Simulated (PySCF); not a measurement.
C$_{2}$H$_{7}$BO$_{2}$Si (SMILES C=C([SiH3])B(O)O)

The calculation's input:

```
{"job": {"kind": "uv", "xc": "CAM-B3LYP", "basis": "def2-SVPD", "nstates": 8, "ntriplets": 3}, "charge": 0, "multiplicity": 1}
C     -0.275296     1.662025    -0.393761
C     -0.181738     0.369600    -0.089281
Si    -1.711241    -0.715009     0.140371
B      1.193423    -0.373436     0.091503
O      1.125884    -1.711267     0.269957
O      2.421308     0.216288     0.089840
H     -1.225505     2.160644    -0.516252
H      0.592230     2.295241    -0.543732
H     -2.892444     0.146878    -0.013503
H     -1.709427    -1.302705     1.481557
H     -1.738502    -1.765063    -0.879649
H      1.972314    -2.146261     0.380988
H      2.424605     1.163552    -0.035765
```

Run with:

```sh
OMP_NUM_THREADS=1 python probes_run.py task.json out
```

Geometry: GFN2-xTB.

Method: CAM-B3LYP/def2-SVPD, SCF density, gas phase in PySCF.

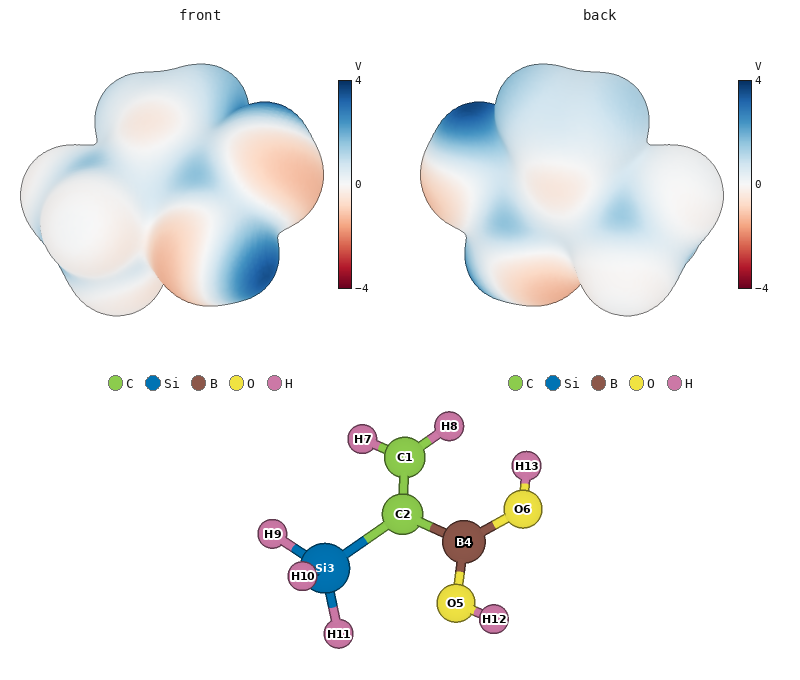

Figure 1. The molecular electrostatic potential painted on the density surface at 0.004 e/bohr³, seen from the front and from behind; red is negative and blue positive. The bare structure is drawn below in the same view.

**Describe the electrostatic potential map.**

The most negative region (about −1.3 V, or −30 kcal/mol for a unit charge) lies over O5, the most positive (about +3.5 V, or +81 kcal/mol for a unit charge) over H12 and H13. O5 is a likely acceptor of a hydrogen bond.

**How polar is the molecule by this calculation?**

Its dipole moment is 1.78 D.

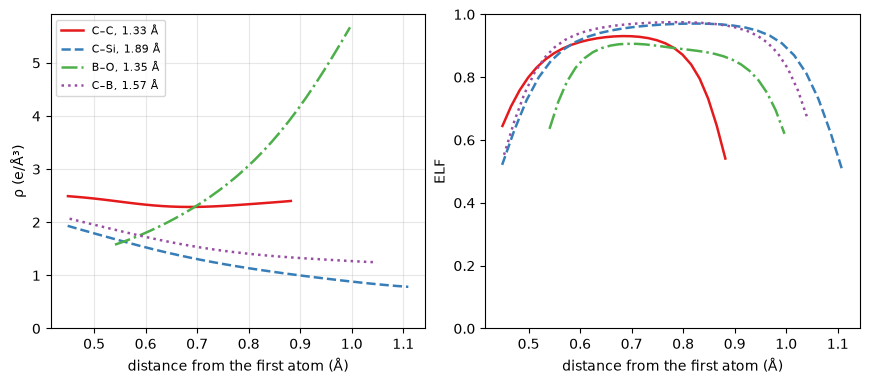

Figure 2. Total electron density and electron localisation function along straight lines between neighbouring atoms. The curves leave out the atomic cores.

**What can be read from the curves?**

C–C (1.33 Å): ρ is about 2.3 e/Å³ halfway; the ELF peaks at about 0.95 between the atoms (a multiple bond).
C–Si (1.89 Å): ρ is about 0.95 e/Å³ halfway; the ELF peaks at about 1 between the atoms; a shared electron pair.
B–O (1.35 Å): the density is about 2.2 e/Å³ at the midpoint; the ELF peaks at about 0.90 between the atoms: a polar covalent bond.
C–B (1.57 Å): ρ is about 1.4 e/Å³ halfway; the ELF peaks at about 1 between the atoms: localised, covalent bonding.

Time and hardware: the TDDFT CAM-B3LYP/def2-SVPD run behind this (13 atoms in its input) took 76 s on one thread of Intel Xeon at 2.5 GHz, with a peak memory of 0.81 GiB. The host was shared, so the time is rough.
